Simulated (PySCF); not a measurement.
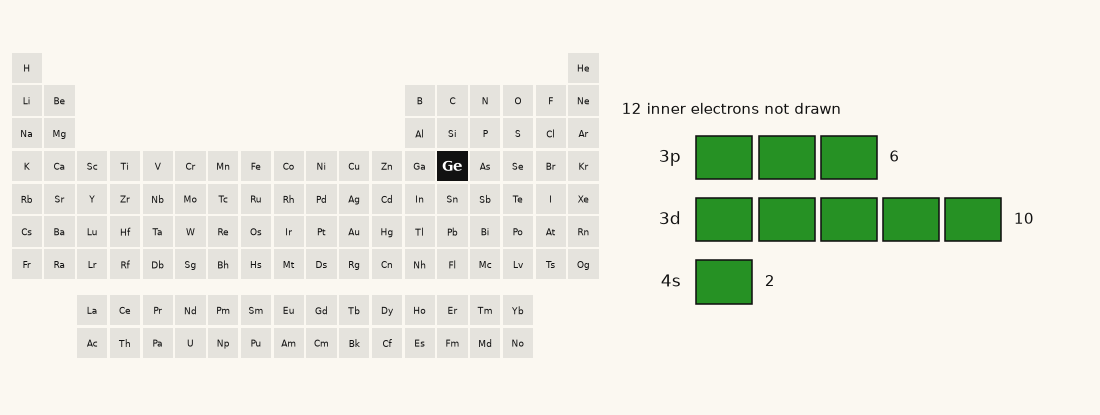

Figure 1. Left, the place of germanium in the periodic table; right, the outer shells of the nominal configuration: a box for each of the 2l + 1 orbitals, shaded by the share of the shell that is filled, with the electron count at the right.

**Ge²⁺: atomic calculation**

- system: Ge²⁺, configuration 1s2 2s2 2p6 3s2 3p6 3d10 4s2, multiplicity 1.
- method: unrestricted M06-L, aug-cc-pVDZ-PP with ECP10, scalar-relativistic core potential (PySCF)

Input:
```python
from pyscf import gto, scf, dft, mp, cc
import basis_set_exchange as bse
txt = bse.get_basis("aug-cc-pVDZ-PP", elements=["Ge"], fmt="nwchem", header=False)
cut = txt.index("\nECP")
mol = gto.M(atom="Ge 0 0 0", charge=2, spin=0, symmetry="D2h",
            basis=gto.basis.parse(txt[:cut]),
            ecp={"Ge": gto.basis.parse_ecp(txt[cut:])})
mf = dft.UKS(mol, xc="M06L")
mf.irrep_nelec = {'Ag': (4, 4), 'B1g': (1, 1), 'B2g': (1, 1), 'B3g': (1, 1), 'B1u': (1, 1), 'B2u': (1, 1), 'B3u': (1, 1)}
mf.kernel()
```

The script is an equivalent of what the driver set up; the driver computed the properties (radii, ⟨L²⟩, response) afterwards. It also set what the script leaves out: max_cycle = 50, level_shift = 0.5, guess = 1e. It held the occupations shell by shell, which the script's counts by irreducible representation don't always enforce.

Launched within a batch (the task file carries these settings):
```bash
OMP_NUM_THREADS=1 python <driver script> TASK.json OUT
```

Output (extracts):
```
damping factor = 0
level_shift factor = 0.5
DIIS = <class 'pyscf.scf.diis.CDIIS'>
diis_start_cycle = 1
diis_space = 10
diis_damp = 0
SCF conv_tol = 1e-09
SCF conv_tol_grad = None
number electrons alpha = 10  beta = 10
irrep_nelec {'Ag': (4, 4), 'B1g': (1, 1), 'B2g': (1, 1), 'B3g': (1, 1), 'B1u': (1, 1), 'B2u': (1, 1), 'B3u': (1, 1)}
XC functionals = M06L
    Y. Zhao and D. G. Truhlar.,  J. Chem. Phys. 125, 194101 (2006)
    Y. Zhao and D. G. Truhlar.,  J. Chem. Phys. 125, 194101 (2006)
    Y. Zhao and D. G. Truhlar.,  Theor. Chem. Acc. 120, 215 (2008)
alpha HOMO (Ag) = -0.862385122124269  LUMO (B1u) = -0.15885417978708
  HOMO = -0.862385122124  LUMO = -0.158854179787  gap/eV = 19.14405
cycle= 1 E= -293.668780551902  delta_E= -1.39  |g|= 0.248  |ddm|= 6.27
alpha HOMO (Ag) = -1.04369959509185  LUMO (B1u) = -0.187917418539706
  HOMO = -1.04369959509  LUMO = -0.18791741854  gap/eV = 23.28702
cycle= 2 E= -293.701718370349  delta_E= -0.0329  |g|= 0.0617  |ddm|= 1.14
alpha HOMO (Ag) = -1.05396290030203  LUMO (B2u) = -0.19658447585016
  HOMO = -1.0539629003  LUMO = -0.19658447585  gap/eV = 23.33046
cycle= 3 E= -293.705202742016  delta_E= -0.00348  |g|= 0.0226  |ddm|= 0.385
alpha HOMO (Ag) = -1.06798763400586  LUMO (B1u) = -0.208200949487056
  HOMO = -1.06798763401  LUMO = -0.208200949487  gap/eV = 23.39599
cycle= 4 E= -293.705634490882  delta_E= -0.000432  |g|= 0.00794  |ddm|= 0.118
alpha HOMO (Ag) = -1.068455669569  LUMO (B1u) = -0.208730519200424
  HOMO = -1.06845566957  LUMO = -0.2087305192  gap/eV = 23.39431
cycle= 5 E= -293.705696323525  delta_E= -6.18e-05  |g|= 0.003  |ddm|= 0.0466
alpha HOMO (Ag) = -1.06848789852319  LUMO (B3u) = -0.208769114448199
  HOMO = -1.06848789852  LUMO = -0.208769114448  gap/eV = 23.39414
cycle= 6 E= -293.70570525016  delta_E= -8.93e-06  |g|= 0.00117  |ddm|= 0.0159
alpha HOMO (Ag) = -1.06855869196308  LUMO (B1u) = -0.208849714052137
  HOMO = -1.06855869196  LUMO = -0.208849714052  gap/eV = 23.39387
cycle= 7 E= -293.705706635913  delta_E= -1.39e-06  |g|= 0.000453  |ddm|= 0.00603
alpha HOMO (Ag) = -1.06856089419787  LUMO (B2u) = -0.208855670862523
  HOMO = -1.0685608942  LUMO = -0.208855670863  gap/eV = 23.39377
cycle= 8 E= -293.70570684853  delta_E= -2.13e-07  |g|= 0.000181  |ddm|= 0.00202
alpha HOMO (Ag) = -1.06855467695514  LUMO (B2u) = -0.208853863805475
  HOMO = -1.06855467696  LUMO = -0.208853863805  gap/eV = 23.39365
cycle= 9 E= -293.705706886378  delta_E= -3.78e-08  |g|= 7.65e-05  |ddm|= 0.000492
alpha HOMO (Ag) = -1.06855322378999  LUMO (B1u) = -0.208849993181867
  HOMO = -1.06855322379  LUMO = -0.208849993182  gap/eV = 23.39372
cycle= 10 E= -293.705706894615  delta_E= -8.24e-09  |g|= 3.75e-05  |ddm|= 0.000219
alpha HOMO (Ag) = -1.06855123645325  LUMO (B2u) = -0.208843544552521
  HOMO = -1.06855123645  LUMO = -0.208843544553  gap/eV = 23.39384
cycle= 11 E= -293.705706898375  delta_E= -3.76e-09  |g|= 2.67e-05  |ddm|= 0.000331
alpha HOMO (Ag) = -1.06854908624009  LUMO (B3u) = -0.208837959627036
  HOMO = -1.06854908624  LUMO = -0.208837959627  gap/eV = 23.39393
cycle= 12 E= -293.705706900594  delta_E= -2.22e-09  |g|= 2.56e-05  |ddm|= 0.000455
alpha HOMO (Ag) = -1.0685521826756  LUMO (B2u) = -0.208843803848369
  HOMO = -1.06855218268  LUMO = -0.208843803848  gap/eV = 23.39386
cycle= 13 E= -293.705706899871  delta_E= 7.23e-10  |g|= 2.61e-05  |ddm|= 0.000359
converged SCF energy = -293.705706899871  <S^2> = -7.1054274e-15  2S+1 = 1
```

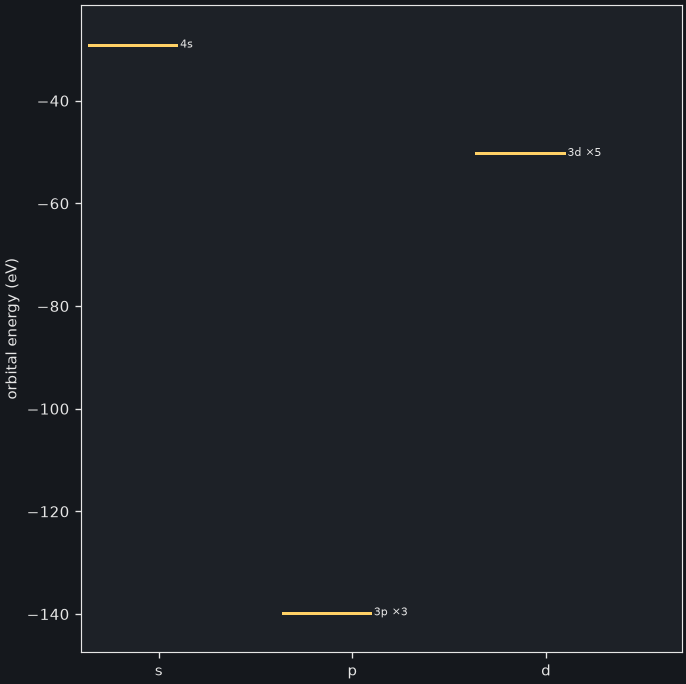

Figure 2. Orbital energies of the mean field, from the top down to −139.7 eV, by angular momentum; ×n counts the orbitals under one label. The highest filled orbital is 4s at −29.1 eV, the lowest empty one p at −5.68 eV.

Results in brief:

```tsv
quantity	value
outcome	converged
total energy (valence electrons, under a core potential)	−293.705707 hartree
SCF iterations	13
hardware	1 thread of Arm Neoverse N1, 40 GiB of memory available, shared host
wall time	1.8 s
```

Remarks:

Limits: level shift left on, which raises the virtual orbital energies.
